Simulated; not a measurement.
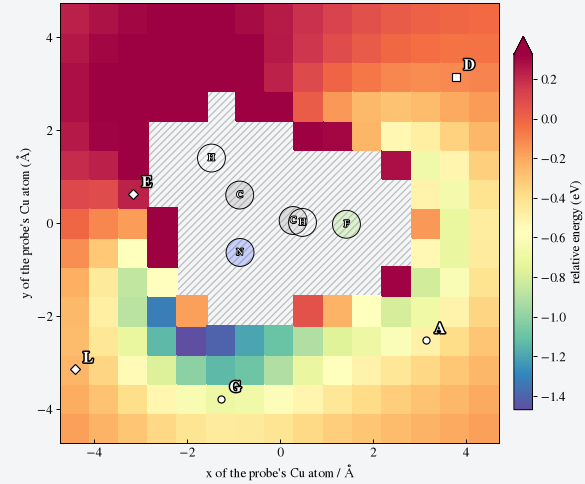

C₂H₂FN (SMILES FC1C=N1) with the probe Cu+. 
- The probe is moved over the molecule's main plane.
- First axis: x of the probe's Cu atom. Second axis: y of the probe's Cu atom.
- Nothing is relaxed (molecule and probe rigid).
- The scan uses a 15 × 15 grid. At 49 points there is no value (left out of the scan, as a rule where atoms come close).
- Points are written as (first, second).
- Energies are in eV, from molecule and probe far apart, each relaxed in its own basis (no counterpoise correction).
- Method: RHF/def2-TZVP.

The picture shows one coloured cell a grid point, labelled circles for the molecule's atoms, projected on the plane, one colour for all values above the top of the scale, hatched blanks where no value was computed, lettered points.

Rank the lettered points by energy, lowest first.

G (−0.70 eV), A (−0.49 eV), L (−0.24 eV), D (−0.11 eV), E (0.22 eV).

Run time: the run behind this (7 atoms in its input) needed 21 min (wall time) on one thread of Arm Neoverse V2. Launch command: `dft run input.yaml --threads 1 --pin off --max-ram 2560MiB --backend cpu --events-out ev --progress --plain --runs-dir out`. The host was shared, and the program was a development build.
